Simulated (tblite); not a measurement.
## Run report: CH₃Cl₅Si₂, geometry relaxation

- system: CH₃Cl₅Si₂
- method: GFN2-xTB geometry optimisation, gas phase (tblite 0.8.0)

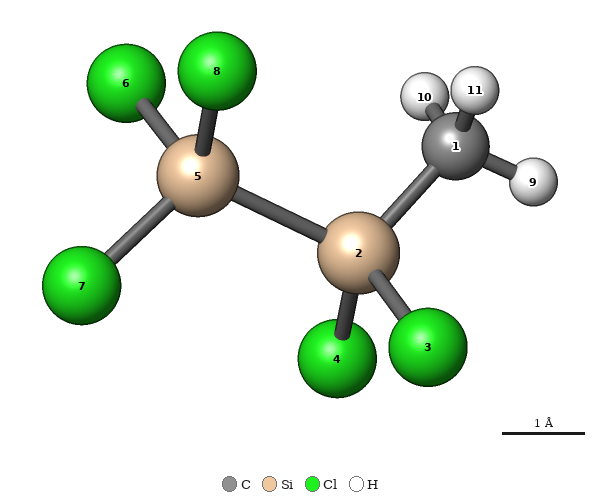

*The structure as given in the input (ball-and-stick view, seen at a tilt; atoms are numbered from 1 in the order of the input).*

Bond lengths as drawn: Cl–Si 2.04 to 2.05 Å, C–H 1.10 Å, C–Si 1.84 Å and Si–Si 2.28 Å.

**The input**
```
{"job": {"xc": "GFN2-xTB", "basis": "xTB", "kind": "relax"}, "charge": 0, "multiplicity": 1}
C     -1.670400     0.230900     0.359600
Si    -0.272100    -0.715500    -0.362800
Cl    -0.641700    -1.068200    -2.336900
Cl    -0.254100    -2.585000     0.480300
Si     1.685100     0.394600    -0.017200
Cl     2.084200     0.724700     1.952300
Cl     3.335700    -0.550500    -0.773000
Cl     1.697100     2.260700    -0.875100
H     -2.623600    -0.293400     0.212100
H     -1.559600     0.385900     1.441800
H     -1.775100     1.218400    -0.107000
```

The first line tells a small driver script what to run in tblite; the rest is the geometry in Å.

Machine: 1 CPU thread, shared host.

Run as:
```bash
OMP_NUM_THREADS=1 python <driver script> task.json out
```

**Output**
```
step      E/eV     max force
  0    -818.69673    1.780
  1    -818.77156    0.705
  2    -818.78611    0.289
  3    -818.79053    0.164
  4    -818.79343    0.141
  5    -818.79612    0.142
  6    -818.79790    0.127
  7    -818.79898    0.101
  8    -818.79982    0.096
  9    -818.80089    0.102
 10    -818.80210    0.116
 11    -818.80308    0.093
 12    -818.80365    0.058
 13    -818.80392    0.036
 14    -818.80392    0.036
 15    -818.80401    0.026
 16    -818.80419    0.026
 17    -818.80426    0.033
 18    -818.80440    0.029
 19    -818.80445    0.022
 20    -818.80449    0.014
 21    -818.80451    0.023
 22    -818.80454    0.026
 23    -818.80456    0.021
 24    -818.80459    0.014
 25    -818.80460    0.015
 26    -818.80462    0.012
 27    -818.80462    0.009
 28    -818.80463    0.009
 29    -818.80464    0.009
 30    -818.80464    0.009
 31    -818.80465    0.007
 32    -818.80465    0.005
 33    -818.80466    0.005
 34    -818.80466    0.005
 35    -818.80466    0.004
 36    -818.80467    0.002
```

**Trajectory as extended XYZ (Å, eV, eV/Å), 12 frames, from step=0 to step=36**
```
11
Properties=species:S:1:pos:R:3:forces:R:3 step=0 energy=-818.69673
C    -1.6704    0.2309    0.3596   -1.3760   0.8940   0.6890
Si   -0.2721   -0.7155   -0.3628    0.4150  -1.5170  -0.7460
Cl   -0.6417   -1.0682   -2.3369    0.0880   0.1420   0.1620
Cl   -0.2541   -2.5850    0.4803    0.0750   0.2950  -0.0390
Si    1.6851    0.3946   -0.0172    1.1010   0.5820  -0.0040
Cl    2.0842    0.7247    1.9523   -0.1160  -0.0850  -0.1240
Cl    3.3357   -0.5505   -0.7730   -0.2590   0.0690   0.0880
Cl    1.6971    2.2607   -0.8751   -0.1050  -0.2990   0.0930
H    -2.6236   -0.2934    0.2121    0.2040   0.1680   0.0560
H    -1.5596    0.3859    1.4418   -0.0290  -0.0120  -0.3580
H    -1.7751    1.2184   -0.1070    0.0010  -0.2380   0.1820
11
Properties=species:S:1:pos:R:3:forces:R:3 step=3 energy=-818.79053
C    -1.6958    0.2451    0.3702    0.0570  -0.0850  -0.0660
Si   -0.2660   -0.7557   -0.3792    0.0330   0.0570   0.0490
Cl   -0.6384   -1.0625   -2.3373    0.0280   0.0490  -0.1230
Cl   -0.2497   -2.5791    0.4823    0.0670  -0.0920   0.0970
Si    1.7232    0.4145   -0.0188    0.0690   0.0070  -0.0280
Cl    2.0790    0.7209    1.9500   -0.0430  -0.0340   0.0520
Cl    3.3296   -0.5502   -0.7713    0.0890  -0.0690  -0.0400
Cl    1.6918    2.2507   -0.8729   -0.0640   0.0170  -0.0380
H    -2.6279   -0.2883    0.2151   -0.1400   0.0690   0.0510
H    -1.5619    0.3886    1.4377   -0.0390   0.0430  -0.0030
H    -1.7785    1.2186   -0.1017   -0.0570   0.0370   0.0490
11
Properties=species:S:1:pos:R:3:forces:R:3 step=6 energy=-818.79790
C    -1.6979    0.2401    0.3661   -0.0730   0.0380   0.0310
Si   -0.2610   -0.7597   -0.3784   -0.0010   0.0390  -0.0050
Cl   -0.6329   -1.0542   -2.3501    0.0560   0.0450   0.0490
Cl   -0.2395   -2.5871    0.4942    0.0550   0.0360   0.0110
Si    1.7402    0.4184   -0.0223   -0.0750  -0.1030  -0.0040
Cl    2.0722    0.7154    1.9551   -0.0190  -0.0260  -0.0090
Cl    3.3399   -0.5585   -0.7759    0.0690  -0.0180  -0.0150
Cl    1.6823    2.2506   -0.8775   -0.0260   0.0210  -0.0310
H    -2.6446   -0.2776    0.2224    0.0120   0.0450   0.0180
H    -1.5672    0.3938    1.4349    0.0000  -0.0250  -0.0450
H    -1.7859    1.2215   -0.0944    0.0030  -0.0510   0.0010
11
Properties=species:S:1:pos:R:3:forces:R:3 step=9 energy=-818.80089
C    -1.7041    0.2402    0.3663    0.0240  -0.0100  -0.0070
Si   -0.2617   -0.7564   -0.3773   -0.0600  -0.0240   0.0200
Cl   -0.6228   -1.0446   -2.3493    0.0390   0.0280   0.0260
Cl   -0.2276   -2.5845    0.5003    0.0380   0.0690  -0.0130
Si    1.7398    0.4083   -0.0254    0.0430   0.0140  -0.0300
Cl    2.0665    0.7091    1.9548   -0.0160  -0.0310  -0.0550
Cl    3.3518   -0.5632   -0.7789   -0.0320   0.0420   0.0290
Cl    1.6748    2.2503   -0.8825   -0.0100  -0.0990   0.0220
H    -2.6530   -0.2690    0.2273   -0.0390  -0.0300  -0.0110
H    -1.5691    0.3932    1.4315    0.0110  -0.0060   0.0650
H    -1.7890    1.2192   -0.0928    0.0020   0.0470  -0.0440
11
Properties=species:S:1:pos:R:3:forces:R:3 step=13 energy=-818.80392
C    -1.7117    0.2420    0.3680   -0.0100   0.0160   0.0140
Si   -0.2685   -0.7531   -0.3725    0.0260   0.0250   0.0000
Cl   -0.6052   -1.0290   -2.3468   -0.0030   0.0010  -0.0330
Cl   -0.2073   -2.5728    0.5067    0.0060  -0.0210   0.0180
Si    1.7426    0.3972   -0.0336   -0.0240  -0.0060   0.0040
Cl    2.0577    0.6962    1.9461    0.0040  -0.0200   0.0050
Cl    3.3612   -0.5619   -0.7779   -0.0040   0.0130   0.0050
Cl    1.6644    2.2344   -0.8860   -0.0010  -0.0140  -0.0190
H    -2.6655   -0.2630    0.2313    0.0280  -0.0090  -0.0050
H    -1.5706    0.3916    1.4350   -0.0210   0.0180  -0.0050
H    -1.7918    1.2212   -0.0963   -0.0020  -0.0030   0.0170
11
Properties=species:S:1:pos:R:3:forces:R:3 step=16 energy=-818.80419
C    -1.7118    0.2427    0.3687    0.0210  -0.0060  -0.0040
Si   -0.2671   -0.7517   -0.3726   -0.0150  -0.0170  -0.0080
Cl   -0.6053   -1.0289   -2.3489    0.0040   0.0060   0.0050
Cl   -0.2069   -2.5739    0.5078    0.0050   0.0150  -0.0010
Si    1.7412    0.3969   -0.0332    0.0070   0.0050   0.0050
Cl    2.0580    0.6947    1.9464    0.0010  -0.0180   0.0020
Cl    3.3609   -0.5609   -0.7775   -0.0060   0.0110   0.0060
Cl    1.6643    2.2333   -0.8874   -0.0030  -0.0130  -0.0160
H    -2.6638   -0.2639    0.2308    0.0060  -0.0150  -0.0070
H    -1.5721    0.3930    1.4351   -0.0140   0.0140   0.0170
H    -1.7920    1.2213   -0.0952   -0.0060   0.0160   0.0030
11
Properties=species:S:1:pos:R:3:forces:R:3 step=19 energy=-818.80445
C    -1.7103    0.2436    0.3695   -0.0050   0.0030   0.0020
Si   -0.2670   -0.7519   -0.3736   -0.0100  -0.0060   0.0020
Cl   -0.6050   -1.0278   -2.3507    0.0030   0.0060   0.0210
Cl   -0.2056   -2.5733    0.5090    0.0020   0.0180  -0.0080
Si    1.7401    0.3971   -0.0322    0.0030  -0.0010  -0.0010
Cl    2.0586    0.6904    1.9472   -0.0010  -0.0090   0.0060
Cl    3.3599   -0.5584   -0.7763    0.0100  -0.0020  -0.0020
Cl    1.6638    2.2304   -0.8915   -0.0050   0.0000  -0.0110
H    -2.6603   -0.2667    0.2293    0.0040  -0.0010  -0.0030
H    -1.5757    0.3964    1.4368    0.0010  -0.0060  -0.0020
H    -1.7930    1.2229   -0.0934   -0.0030  -0.0030  -0.0040
11
Properties=species:S:1:pos:R:3:forces:R:3 step=22 energy=-818.80454
C    -1.7103    0.2440    0.3698   -0.0040  -0.0010  -0.0010
Si   -0.2679   -0.7518   -0.3732    0.0120   0.0210   0.0100
Cl   -0.6046   -1.0268   -2.3491   -0.0020   0.0030  -0.0030
Cl   -0.2051   -2.5713    0.5086    0.0010  -0.0070   0.0050
Si    1.7402    0.3969   -0.0321    0.0020  -0.0030  -0.0020
Cl    2.0586    0.6881    1.9481   -0.0010  -0.0060  -0.0010
Cl    3.3608   -0.5579   -0.7762    0.0050   0.0010   0.0000
Cl    1.6630    2.2295   -0.8939   -0.0030  -0.0040  -0.0040
H    -2.6592   -0.2676    0.2285   -0.0070   0.0000  -0.0010
H    -1.5765    0.3965    1.4370    0.0010  -0.0040   0.0000
H    -1.7936    1.2231   -0.0935   -0.0030   0.0000  -0.0030
11
Properties=species:S:1:pos:R:3:forces:R:3 step=26 energy=-818.80462
C    -1.7113    0.2445    0.3700   -0.0010  -0.0010  -0.0010
Si   -0.2667   -0.7489   -0.3714    0.0000  -0.0110  -0.0040
Cl   -0.6045   -1.0248   -2.3476    0.0000   0.0040   0.0010
Cl   -0.2042   -2.5701    0.5090    0.0010   0.0030   0.0020
Si    1.7414    0.3965   -0.0322    0.0100   0.0010  -0.0010
Cl    2.0583    0.6842    1.9486    0.0010   0.0010  -0.0030
Cl    3.3628   -0.5570   -0.7760    0.0040   0.0000   0.0000
Cl    1.6616    2.2273   -0.8974    0.0000  -0.0020   0.0020
H    -2.6593   -0.2685    0.2276   -0.0030   0.0020   0.0020
H    -1.5775    0.3962    1.4373   -0.0060   0.0020  -0.0010
H    -1.7951    1.2233   -0.0939   -0.0040   0.0000   0.0030
11
Properties=species:S:1:pos:R:3:forces:R:3 step=29 energy=-818.80464
C    -1.7118    0.2444    0.3698    0.0000  -0.0010   0.0000
Si   -0.2663   -0.7490   -0.3713   -0.0040   0.0030   0.0010
Cl   -0.6046   -1.0238   -2.3473    0.0000   0.0020  -0.0020
Cl   -0.2039   -2.5697    0.5096    0.0010  -0.0010   0.0030
Si    1.7429    0.3964   -0.0324   -0.0070  -0.0060  -0.0020
Cl    2.0584    0.6834    1.9483    0.0030   0.0030   0.0020
Cl    3.3640   -0.5568   -0.7759    0.0090  -0.0020  -0.0020
Cl    1.6612    2.2266   -0.8979    0.0020   0.0030   0.0000
H    -2.6601   -0.2684    0.2276    0.0010   0.0000   0.0000
H    -1.5784    0.3963    1.4372   -0.0030   0.0010  -0.0010
H    -1.7961    1.2233   -0.0937   -0.0010  -0.0020   0.0010
11
Properties=species:S:1:pos:R:3:forces:R:3 step=32 energy=-818.80465
C    -1.7123    0.2442    0.3697   -0.0020   0.0010   0.0020
Si   -0.2664   -0.7489   -0.3710   -0.0020   0.0030   0.0010
Cl   -0.6046   -1.0224   -2.3473    0.0000   0.0010  -0.0010
Cl   -0.2035   -2.5694    0.5105    0.0000   0.0000   0.0010
Si    1.7435    0.3956   -0.0329    0.0000  -0.0020  -0.0010
Cl    2.0589    0.6830    1.9482    0.0020   0.0020  -0.0040
Cl    3.3662   -0.5567   -0.7760   -0.0010   0.0030   0.0020
Cl    1.6612    2.2262   -0.8984    0.0030  -0.0020   0.0030
H    -2.6606   -0.2684    0.2275   -0.0010  -0.0040  -0.0020
H    -1.5798    0.3965    1.4371    0.0000  -0.0010   0.0040
H    -1.7972    1.2232   -0.0934    0.0010   0.0010  -0.0030
11
Properties=species:S:1:pos:R:3:forces:R:3 step=36 energy=-818.80467
C    -1.7130    0.2443    0.3700    0.0010  -0.0010  -0.0010
Si   -0.2669   -0.7486   -0.3708    0.0010  -0.0010   0.0000
Cl   -0.6047   -1.0214   -2.3474   -0.0010   0.0000   0.0020
Cl   -0.2033   -2.5691    0.5111   -0.0010   0.0020  -0.0010
Si    1.7439    0.3946   -0.0334    0.0000   0.0010   0.0010
Cl    2.0597    0.6831    1.9475    0.0020   0.0000  -0.0010
Cl    3.3675   -0.5563   -0.7758   -0.0010   0.0000   0.0000
Cl    1.6617    2.2255   -0.8981    0.0010   0.0000   0.0000
H    -2.6609   -0.2691    0.2271    0.0010   0.0000   0.0000
H    -1.5807    0.3965    1.4375   -0.0020   0.0000  -0.0010
H    -1.7977    1.2231   -0.0937   -0.0010  -0.0010   0.0010
```

**Key numbers**

| quantity | value |
| --- | --- |
| outcome | converged |
| total energy | −818.8047 eV |
| peak memory | 0.18 GiB |

Timing: the GFN2-xTB geometry optimisation behind this (11 atoms in its input) took 0.38 s of wall time on one thread of Arm Neoverse V2. The machine was shared with other jobs.
